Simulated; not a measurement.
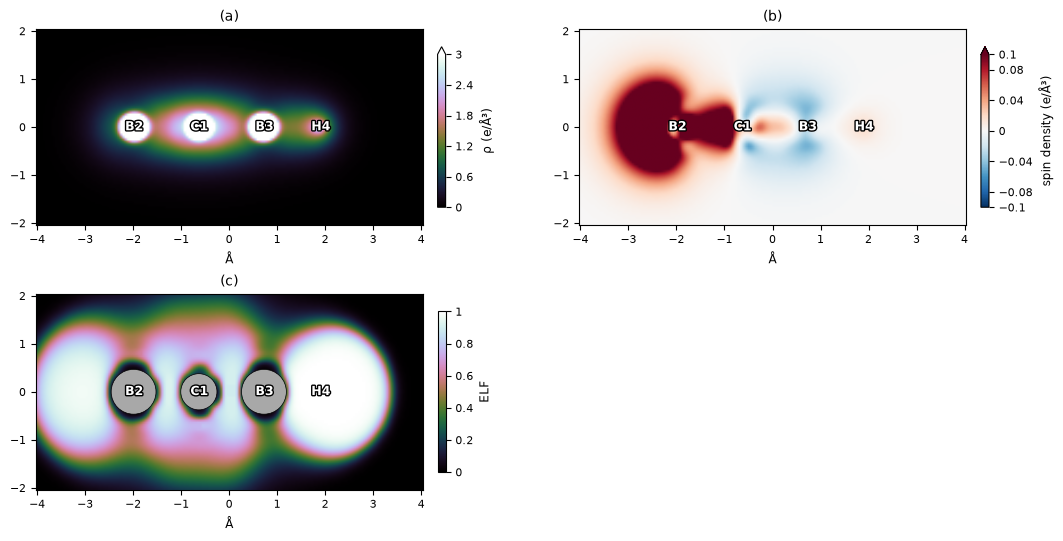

Figure 1: CHB$_{2}$ (SMILES B#C[BH]) (doublet). (a) electron density; (b) spin density; (c) electron localisation function on a plane that holds the molecular axis. Grey discs cover the atomic cores in the ELF map.

Geometry: PBE0-D4/def2-TZVP.

Theory: isolated molecule in a Gaussian basis; Kohn-Sham density functional theory, functional PBE0.

Question: Interpret the plot.

Answer:
- The section cuts through C, B and H sites.
- C–B (1.36 Å): the density is about 2 e/Å³ at the midpoint; the ELF peaks at about 0.90 between the atoms, as expected for localised, covalent bonding.
- B–H (1.17 Å): ρ is about 1.4 e/Å³ halfway; the ELF climbs to about 1 towards the hydrogen, as it does in any bond to H: a covalent bond by its length.
- The ELF also peaks beside B2, away from the bonds: non-bonding electrons, paired or unpaired.
- The unpaired spin (1 electron) lies mostly on B2 (about 1.1), in electrons by Hirshfeld's partition, with opposite, polarisation-induced spin on B3.

The run behind this (4 atoms in its input) needed 1.5 s of wall time on 2 threads of Intel Xeon Platinum 8375C (Ice Lake). Launch command: `dft run input.yaml --threads 2 --pin off --max-ram 4350MiB --events-out events.jsonl --progress --plain --runs-dir runs`. The host was shared with other jobs. The program was a development build.
